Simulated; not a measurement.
# Molecular dynamics, with input and output: CH4O2Si (part 2 of 3)

Continued. System: CH4O2Si. Method: RKS B3LYP/def2-SVP. It belongs to a series of runs on one base structure; here: dynamics from the highest image of the converged band.

Geometry of the input (Å):
```
O  -1.2583  1.1704  -0.6507
Si 0.0075  0.6166  0.2524
C  0.2464  -1.1143  0.8093
O  1.1862  -0.2255  -0.6611
H  -1.6760  0.5678  -1.2783
H  0.4466  1.7787  1.0422
H  -0.4169  -1.8438  0.3059
H  1.4644  -0.9498  0.1803
```

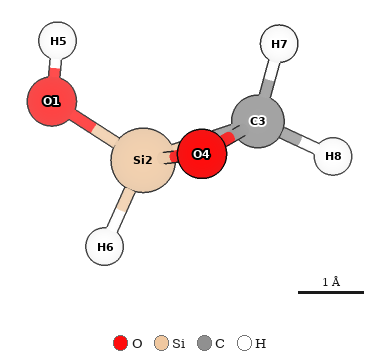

*The geometry at step 143 of the log (ball-and-stick view, seen on its broad side; atoms are numbered from 1 in the order of the input).*

The program's output, continued:
```
md step    87: t =    43.50 fs  T =  2764.8 K  F+E_penalty+E_count = -13067.23415032 eV  E_kin = 2.144262 eV  conserved = -13065.08988787 eV  (25 SCF iters)
md step    88: t =    44.00 fs  T =  2515.5 K  F+E_penalty+E_count = -13067.03892266 eV  E_kin = 1.950885 eV  conserved = -13065.08803732 eV  (26 SCF iters)
md step    89: t =    44.50 fs  T =  2235.6 K  F+E_penalty+E_count = -13066.82009963 eV  E_kin = 1.733814 eV  conserved = -13065.08628549 eV  (25 SCF iters)
md step    90: t =    45.00 fs  T =  1957.7 K  F+E_penalty+E_count = -13066.60333966 eV  E_kin = 1.518348 eV  conserved = -13065.08499158 eV  (24 SCF iters)
md step    91: t =    45.50 fs  T =  1706.0 K  F+E_penalty+E_count = -13066.40740515 eV  E_kin = 1.323092 eV  conserved = -13065.08431301 eV  (26 SCF iters)
md step    92: t =    46.00 fs  T =  1492.7 K  F+E_penalty+E_count = -13066.24184272 eV  E_kin = 1.157696 eV  conserved = -13065.08414701 eV  (25 SCF iters)
md step    93: t =    46.50 fs  T =  1320.7 K  F+E_penalty+E_count = -13066.10852444 eV  E_kin = 1.024299 eV  conserved = -13065.08422525 eV  (26 SCF iters)
md step    94: t =    47.00 fs  T =  1188.0 K  F+E_penalty+E_count = -13066.00569232 eV  E_kin = 0.921403 eV  conserved = -13065.08428972 eV  (26 SCF iters)
md step    95: t =    47.50 fs  T =  1093.1 K  F+E_penalty+E_count = -13065.93195125 eV  E_kin = 0.847758 eV  conserved = -13065.08419337 eV  (26 SCF iters)
md step    96: t =    48.00 fs  T =  1037.6 K  F+E_penalty+E_count = -13065.88862794 eV  E_kin = 0.804735 eV  conserved = -13065.08389254 eV  (27 SCF iters)
md step    97: t =    48.50 fs  T =  1027.7 K  F+E_penalty+E_count = -13065.88046190 eV  E_kin = 0.797047 eV  conserved = -13065.08341453 eV  (27 SCF iters)
md step    98: t =    49.00 fs  T =  1073.0 K  F+E_penalty+E_count = -13065.91503681 eV  E_kin = 0.832163 eV  conserved = -13065.08287416 eV  (27 SCF iters)
md step    99: t =    49.50 fs  T =  1184.0 K  F+E_penalty+E_count = -13066.00077900 eV  E_kin = 0.918255 eV  conserved = -13065.08252381 eV  (26 SCF iters)
md step   100: t =    50.00 fs  T =  1367.1 K  F+E_penalty+E_count = -13066.14298449 eV  E_kin = 1.060235 eV  conserved = -13065.08274996 eV  (26 SCF iters)
md step   101: t =    50.50 fs  T =  1617.2 K  F+E_penalty+E_count = -13066.33816356 eV  E_kin = 1.254219 eV  conserved = -13065.08394485 eV  (26 SCF iters)
md step   102: t =    51.00 fs  T =  1911.4 K  F+E_penalty+E_count = -13066.56870813 eV  E_kin = 1.482414 eV  conserved = -13065.08629412 eV  (25 SCF iters)
md step   103: t =    51.50 fs  T =  2206.7 K  F+E_penalty+E_count = -13066.80097741 eV  E_kin = 1.711401 eV  conserved = -13065.08957690 eV  (26 SCF iters)
md step   104: t =    52.00 fs  T =  2445.4 K  F+E_penalty+E_count = -13066.98958368 eV  E_kin = 1.896562 eV  conserved = -13065.09302199 eV  (26 SCF iters)
md step   105: t =    52.50 fs  T =  2572.0 K  F+E_penalty+E_count = -13067.08992598 eV  E_kin = 1.994750 eV  conserved = -13065.09517631 eV  (26 SCF iters)
md step   106: t =    53.00 fs  T =  2560.7 K  F+E_penalty+E_count = -13067.08016416 eV  E_kin = 1.985988 eV  conserved = -13065.09417652 eV  (26 SCF iters)
md step   107: t =    53.50 fs  T =  2446.4 K  F+E_penalty+E_count = -13066.98670332 eV  E_kin = 1.897308 eV  conserved = -13065.08939536 eV  (26 SCF iters)
md step   108: t =    54.00 fs  T =  2326.5 K  F+E_penalty+E_count = -13066.88819205 eV  E_kin = 1.804304 eV  conserved = -13065.08388847 eV  (26 SCF iters)
md step   109: t =    54.50 fs  T =  2301.2 K  F+E_penalty+E_count = -13066.86764009 eV  E_kin = 1.784750 eV  conserved = -13065.08289044 eV  (26 SCF iters)
md step   110: t =    55.00 fs  T =  2388.1 K  F+E_penalty+E_count = -13066.93941167 eV  E_kin = 1.852139 eV  conserved = -13065.08727315 eV  (26 SCF iters)
md step   111: t =    55.50 fs  T =  2508.5 K  F+E_penalty+E_count = -13067.03781512 eV  E_kin = 1.945521 eV  conserved = -13065.09229378 eV  (27 SCF iters)
md step   112: t =    56.00 fs  T =  2564.3 K  F+E_penalty+E_count = -13067.08280679 eV  E_kin = 1.988766 eV  conserved = -13065.09404124 eV  (27 SCF iters)
md step   113: t =    56.50 fs  T =  2509.4 K  F+E_penalty+E_count = -13067.03876603 eV  E_kin = 1.946172 eV  conserved = -13065.09259418 eV  (27 SCF iters)
md step   114: t =    57.00 fs  T =  2358.1 K  F+E_penalty+E_count = -13066.91863484 eV  E_kin = 1.828815 eV  conserved = -13065.08981942 eV  (27 SCF iters)
md step   115: t =    57.50 fs  T =  2155.4 K  F+E_penalty+E_count = -13066.75883325 eV  E_kin = 1.671653 eV  conserved = -13065.08718065 eV  (27 SCF iters)
md step   116: t =    58.00 fs  T =  1949.1 K  F+E_penalty+E_count = -13066.59691527 eV  E_kin = 1.511618 eV  conserved = -13065.08529760 eV  (27 SCF iters)
md step   117: t =    58.50 fs  T =  1774.9 K  F+E_penalty+E_count = -13066.46084472 eV  E_kin = 1.376570 eV  conserved = -13065.08427456 eV  (26 SCF iters)
md step   118: t =    59.00 fs  T =  1653.4 K  F+E_penalty+E_count = -13066.36632852 eV  E_kin = 1.282306 eV  conserved = -13065.08402243 eV  (26 SCF iters)
md step   119: t =    59.50 fs  T =  1590.0 K  F+E_penalty+E_count = -13066.31758890 eV  E_kin = 1.233163 eV  conserved = -13065.08442592 eV  (27 SCF iters)
md step   120: t =    60.00 fs  T =  1577.7 K  F+E_penalty+E_count = -13066.30897959 eV  E_kin = 1.223586 eV  conserved = -13065.08539373 eV  (26 SCF iters)
md step   121: t =    60.50 fs  T =  1598.5 K  F+E_penalty+E_count = -13066.32657815 eV  E_kin = 1.239742 eV  conserved = -13065.08683616 eV  (26 SCF iters)
md step   122: t =    61.00 fs  T =  1626.6 K  F+E_penalty+E_count = -13066.35007990 eV  E_kin = 1.261526 eV  conserved = -13065.08855379 eV  (26 SCF iters)
md step   123: t =    61.50 fs  T =  1633.1 K  F+E_penalty+E_count = -13066.35657978 eV  E_kin = 1.266533 eV  conserved = -13065.09004644 eV  (27 SCF iters)
md step   124: t =    62.00 fs  T =  1596.8 K  F+E_penalty+E_count = -13066.32884216 eV  E_kin = 1.238429 eV  conserved = -13065.09041269 eV  (27 SCF iters)
md step   125: t =    62.50 fs  T =  1520.9 K  F+E_penalty+E_count = -13066.26853572 eV  E_kin = 1.179568 eV  conserved = -13065.08896815 eV  (27 SCF iters)
md step   126: t =    63.00 fs  T =  1440.5 K  F+E_penalty+E_count = -13066.20407109 eV  E_kin = 1.117180 eV  conserved = -13065.08689142 eV  (27 SCF iters)
md step   127: t =    63.50 fs  T =  1397.2 K  F+E_penalty+E_count = -13066.17102135 eV  E_kin = 1.083599 eV  conserved = -13065.08742240 eV  (27 SCF iters)
md step   128: t =    64.00 fs  T =  1387.8 K  F+E_penalty+E_count = -13066.16772446 eV  E_kin = 1.076359 eV  conserved = -13065.09136509 eV  (27 SCF iters)
md step   129: t =    64.50 fs  T =  1360.4 K  F+E_penalty+E_count = -13066.14846931 eV  E_kin = 1.055039 eV  conserved = -13065.09343025 eV  (27 SCF iters)
md step   130: t =    65.00 fs  T =  1299.3 K  F+E_penalty+E_count = -13066.09639637 eV  E_kin = 1.007707 eV  conserved = -13065.08868889 eV  (26 SCF iters)
md step   131: t =    65.50 fs  T =  1292.2 K  F+E_penalty+E_count = -13066.08439024 eV  E_kin = 1.002212 eV  conserved = -13065.08217840 eV  (26 SCF iters)
md step   132: t =    66.00 fs  T =  1442.3 K  F+E_penalty+E_count = -13066.20190229 eV  E_kin = 1.118553 eV  conserved = -13065.08334959 eV  (26 SCF iters)
md step   133: t =    66.50 fs  T =  1724.9 K  F+E_penalty+E_count = -13066.42870659 eV  E_kin = 1.337757 eV  conserved = -13065.09094918 eV  (26 SCF iters)
md step   134: t =    67.00 fs  T =  2002.0 K  F+E_penalty+E_count = -13066.64902760 eV  E_kin = 1.552680 eV  conserved = -13065.09634805 eV  (26 SCF iters)
md step   135: t =    67.50 fs  T =  2157.3 K  F+E_penalty+E_count = -13066.76943201 eV  E_kin = 1.673117 eV  conserved = -13065.09631536 eV  (26 SCF iters)
md step   136: t =    68.00 fs  T =  2166.5 K  F+E_penalty+E_count = -13066.77347901 eV  E_kin = 1.680260 eV  conserved = -13065.09321894 eV  (26 SCF iters)
md step   137: t =    68.50 fs  T =  2070.1 K  F+E_penalty+E_count = -13066.69528342 eV  E_kin = 1.605525 eV  conserved = -13065.08975797 eV  (26 SCF iters)
md step   138: t =    69.00 fs  T =  1925.9 K  F+E_penalty+E_count = -13066.58067638 eV  E_kin = 1.493620 eV  conserved = -13065.08705615 eV  (26 SCF iters)
md step   139: t =    69.50 fs  T =  1783.2 K  F+E_penalty+E_count = -13066.46818277 eV  E_kin = 1.382990 eV  conserved = -13065.08519253 eV  (26 SCF iters)
md step   140: t =    70.00 fs  T =  1678.3 K  F+E_penalty+E_count = -13066.38562291 eV  E_kin = 1.301649 eV  conserved = -13065.08397390 eV  (26 SCF iters)
md step   141: t =    70.50 fs  T =  1635.4 K  F+E_penalty+E_count = -13066.35164286 eV  E_kin = 1.268328 eV  conserved = -13065.08331502 eV  (25 SCF iters)
md step   142: t =    71.00 fs  T =  1667.3 K  F+E_penalty+E_count = -13066.37635793 eV  E_kin = 1.293106 eV  conserved = -13065.08325225 eV  (26 SCF iters)
md step   143: t =    71.50 fs  T =  1775.3 K  F+E_penalty+E_count = -13066.46061560 eV  E_kin = 1.376830 eV  conserved = -13065.08378563 eV  (26 SCF iters)
md step   144: t =    72.00 fs  T =  1948.5 K  F+E_penalty+E_count = -13066.59595170 eV  E_kin = 1.511164 eV  conserved = -13065.08478763 eV  (26 SCF iters)
md step   145: t =    72.50 fs  T =  2166.7 K  F+E_penalty+E_count = -13066.76648142 eV  E_kin = 1.680404 eV  conserved = -13065.08607778 eV  (26 SCF iters)
md step   146: t =    73.00 fs  T =  2403.6 K  F+E_penalty+E_count = -13066.95168290 eV  E_kin = 1.864137 eV  conserved = -13065.08754543 eV  (26 SCF iters)
md step   147: t =    73.50 fs  T =  2629.3 K  F+E_penalty+E_count = -13067.12834060 eV  E_kin = 2.039180 eV  conserved = -13065.08916065 eV  (26 SCF iters)
md step   148: t =    74.00 fs  T =  2811.6 K  F+E_penalty+E_count = -13067.27145222 eV  E_kin = 2.180590 eV  conserved = -13065.09086271 eV  (26 SCF iters)
md step   149: t =    74.50 fs  T =  2918.3 K  F+E_penalty+E_count = -13067.35571063 eV  E_kin = 2.263303 eV  conserved = -13065.09240797 eV  (26 SCF iters)
md step   150: t =    75.00 fs  T =  2922.5 K  F+E_penalty+E_count = -13067.35980081 eV  E_kin = 2.266557 eV  conserved = -13065.09324334 eV  (26 SCF iters)
md step   151: t =    75.50 fs  T =  2814.7 K  F+E_penalty+E_count = -13067.27536381 eV  E_kin = 2.182944 eV  conserved = -13065.09242022 eV  (26 SCF iters)
md step   152: t =    76.00 fs  T =  2620.3 K  F+E_penalty+E_count = -13067.12109735 eV  E_kin = 2.032185 eV  conserved = -13065.08891251 eV  (26 SCF iters)
md step   153: t =    76.50 fs  T =  2413.7 K  F+E_penalty+E_count = -13066.95522778 eV  E_kin = 1.871962 eV  conserved = -13065.08326627 eV  (25 SCF iters)
md step   154: t =    77.00 fs  T =  2298.9 K  F+E_penalty+E_count = -13066.86248536 eV  E_kin = 1.782953 eV  conserved = -13065.07953196 eV  (26 SCF iters)
md step   155: t =    77.50 fs  T =  2337.4 K  F+E_penalty+E_count = -13066.89500716 eV  E_kin = 1.812809 eV  conserved = -13065.08219864 eV  (26 SCF iters)
md step   156: t =    78.00 fs  T =  2481.4 K  F+E_penalty+E_count = -13067.01387235 eV  E_kin = 1.924501 eV  conserved = -13065.08937183 eV  (26 SCF iters)
md step   157: t =    78.50 fs  T =  2605.9 K  F+E_penalty+E_count = -13067.11568121 eV  E_kin = 2.021048 eV  conserved = -13065.09463339 eV  (26 SCF iters)
md step   158: t =    79.00 fs  T =  2609.9 K  F+E_penalty+E_count = -13067.11918211 eV  E_kin = 2.024162 eV  conserved = -13065.09502027 eV  (26 SCF iters)
md step   159: t =    79.50 fs  T =  2472.9 K  F+E_penalty+E_count = -13067.01010450 eV  E_kin = 1.917882 eV  conserved = -13065.09222243 eV  (25 SCF iters)
md step   160: t =    80.00 fs  T =  2234.9 K  F+E_penalty+E_count = -13066.82213336 eV  E_kin = 1.733291 eV  conserved = -13065.08884197 eV  (26 SCF iters)
md step   161: t =    80.50 fs  T =  1953.1 K  F+E_penalty+E_count = -13066.60095333 eV  E_kin = 1.514731 eV  conserved = -13065.08622249 eV  (26 SCF iters)
md step   162: t =    81.00 fs  T =  1675.0 K  F+E_penalty+E_count = -13066.38361929 eV  E_kin = 1.299076 eV  conserved = -13065.08454280 eV  (26 SCF iters)
md step   163: t =    81.50 fs  T =  1432.5 K  F+E_penalty+E_count = -13066.19454132 eV  E_kin = 1.111005 eV  conserved = -13065.08353668 eV  (26 SCF iters)
md step   164: t =    82.00 fs  T =  1245.0 K  F+E_penalty+E_count = -13066.04855493 eV  E_kin = 0.965589 eV  conserved = -13065.08296591 eV  (26 SCF iters)
md step   165: t =    82.50 fs  T =  1123.5 K  F+E_penalty+E_count = -13065.95410979 eV  E_kin = 0.871374 eV  conserved = -13065.08273567 eV  (26 SCF iters)
md step   166: t =    83.00 fs  T =  1072.4 K  F+E_penalty+E_count = -13065.91456635 eV  E_kin = 0.831731 eV  conserved = -13065.08283547 eV  (26 SCF iters)
md step   167: t =    83.50 fs  T =  1089.6 K  F+E_penalty+E_count = -13065.92832135 eV  E_kin = 0.845071 eV  conserved = -13065.08325021 eV  (26 SCF iters)
md step   168: t =    84.00 fs  T =  1167.1 K  F+E_penalty+E_count = -13065.98905139 eV  E_kin = 0.905151 eV  conserved = -13065.08390041 eV  (26 SCF iters)
md step   169: t =    84.50 fs  T =  1292.4 K  F+E_penalty+E_count = -13066.08696889 eV  E_kin = 1.002340 eV  conserved = -13065.08462919 eV  (25 SCF iters)
md step   170: t =    85.00 fs  T =  1451.8 K  F+E_penalty+E_count = -13066.21123675 eV  E_kin = 1.125974 eV  conserved = -13065.08526317 eV  (26 SCF iters)
md step   171: t =    85.50 fs  T =  1633.4 K  F+E_penalty+E_count = -13066.35254469 eV  E_kin = 1.266777 eV  conserved = -13065.08576743 eV  (26 SCF iters)
md step   172: t =    86.00 fs  T =  1827.3 K  F+E_penalty+E_count = -13066.50355995 eV  E_kin = 1.417148 eV  conserved = -13065.08641178 eV  (26 SCF iters)
md step   173: t =    86.50 fs  T =  2020.9 K  F+E_penalty+E_count = -13066.65504475 eV  E_kin = 1.567339 eV  conserved = -13065.08770560 eV  (26 SCF iters)
md step   174: t =    87.00 fs  T =  2190.7 K  F+E_penalty+E_count = -13066.78894060 eV  E_kin = 1.699055 eV  conserved = -13065.08988563 eV  (26 SCF iters)
md step   175: t =    87.50 fs  T =  2299.9 K  F+E_penalty+E_count = -13066.87586612 eV  E_kin = 1.783704 eV  conserved = -13065.09216222 eV  (26 SCF iters)
md step   176: t =    88.00 fs  T =  2314.1 K  F+E_penalty+E_count = -13066.88720592 eV  E_kin = 1.794700 eV  conserved = -13065.09250640 eV  (26 SCF iters)
md step   177: t =    88.50 fs  T =  2235.7 K  F+E_penalty+E_count = -13066.82309180 eV  E_kin = 1.733906 eV  conserved = -13065.08918577 eV  (26 SCF iters)
md step   178: t =    89.00 fs  T =  2126.4 K  F+E_penalty+E_count = -13066.73312612 eV  E_kin = 1.649174 eV  conserved = -13065.08395217 eV  (26 SCF iters)
md step   179: t =    89.50 fs  T =  2072.3 K  F+E_penalty+E_count = -13066.68923675 eV  E_kin = 1.607199 eV  conserved = -13065.08203776 eV  (26 SCF iters)
md step   180: t =    90.00 fs  T =  2103.3 K  F+E_penalty+E_count = -13066.71678152 eV  E_kin = 1.631262 eV  conserved = -13065.08551924 eV  (26 SCF iters)
md step   181: t =    90.50 fs  T =  2163.5 K  F+E_penalty+E_count = -13066.76814040 eV  E_kin = 1.677916 eV  conserved = -13065.09022431 eV  (26 SCF iters)
md step   182: t =    91.00 fs  T =  2171.5 K  F+E_penalty+E_count = -13066.77606413 eV  E_kin = 1.684097 eV  conserved = -13065.09196709 eV  (26 SCF iters)
md step   183: t =    91.50 fs  T =  2089.4 K  F+E_penalty+E_count = -13066.71113635 eV  E_kin = 1.620490 eV  conserved = -13065.09064598 eV  (25 SCF iters)
md step   184: t =    92.00 fs  T =  1932.8 K  F+E_penalty+E_count = -13066.58717972 eV  E_kin = 1.499001 eV  conserved = -13065.08817865 eV  (26 SCF iters)
md step   185: t =    92.50 fs  T =  1741.2 K  F+E_penalty+E_count = -13066.43645929 eV  E_kin = 1.350416 eV  conserved = -13065.08604319 eV  (26 SCF iters)
md step   186: t =    93.00 fs  T =  1551.8 K  F+E_penalty+E_count = -13066.28826768 eV  E_kin = 1.203499 eV  conserved = -13065.08476896 eV  (26 SCF iters)
md step   187: t =    93.50 fs  T =  1387.4 K  F+E_penalty+E_count = -13066.16032800 eV  E_kin = 1.076034 eV  conserved = -13065.08429448 eV  (26 SCF iters)
md step   188: t =    94.00 fs  T =  1256.8 K  F+E_penalty+E_count = -13066.05906089 eV  E_kin = 0.974745 eV  conserved = -13065.08431636 eV  (30 SCF iters)
md step   189: t =    94.50 fs  T =  1159.7 K  F+E_penalty+E_count = -13065.98384656 eV  E_kin = 0.899384 eV  conserved = -13065.08446259 eV  (30 SCF iters)
md step   190: t =    95.00 fs  T =  1093.6 K  F+E_penalty+E_count = -13065.93254606 eV  E_kin = 0.848157 eV  conserved = -13065.08438928 eV  (30 SCF iters)
md step   191: t =    95.50 fs  T =  1060.7 K  F+E_penalty+E_count = -13065.90656126 eV  E_kin = 0.822653 eV  conserved = -13065.08390818 eV  (30 SCF iters)
md step   192: t =    96.00 fs  T =  1070.6 K  F+E_penalty+E_count = -13065.91346405 eV  E_kin = 0.830349 eV  conserved = -13065.08311498 eV  (30 SCF iters)
md step   193: t =    96.50 fs  T =  1138.4 K  F+E_penalty+E_count = -13065.96533353 eV  E_kin = 0.882932 eV  conserved = -13065.08240183 eV  (31 SCF iters)
md step   194: t =    97.00 fs  T =  1277.2 K  F+E_penalty+E_count = -13066.07280803 eV  E_kin = 0.990559 eV  conserved = -13065.08224951 eV  (31 SCF iters)
md step   195: t =    97.50 fs  T =  1489.3 K  F+E_penalty+E_count = -13066.23799982 eV  E_kin = 1.155076 eV  conserved = -13065.08292397 eV  (30 SCF iters)
md step   196: t =    98.00 fs  T =  1761.7 K  F+E_penalty+E_count = -13066.45063874 eV  E_kin = 1.366271 eV  conserved = -13065.08436765 eV  (29 SCF iters)
md step   197: t =    98.50 fs  T =  2066.4 K  F+E_penalty+E_count = -13066.68898620 eV  E_kin = 1.602598 eV  conserved = -13065.08638791 eV  (26 SCF iters)
md step   198: t =    99.00 fs  T =  2364.9 K  F+E_penalty+E_count = -13066.92298990 eV  E_kin = 1.834130 eV  conserved = -13065.08885999 eV  (26 SCF iters)
```

Timing: the B3LYP/def2-SVP dynamics run behind this (8 atoms in its input) needed 8.1 min of wall time on one thread of Arm Neoverse V1, with a peak memory of 0.14 GiB. Command: `dft run input.yaml --threads 1 --pin off --max-ram 2048MiB --backend cpu --events-out ev --progress --plain --runs-dir out`. The host was shared with other jobs. The program was a development build.
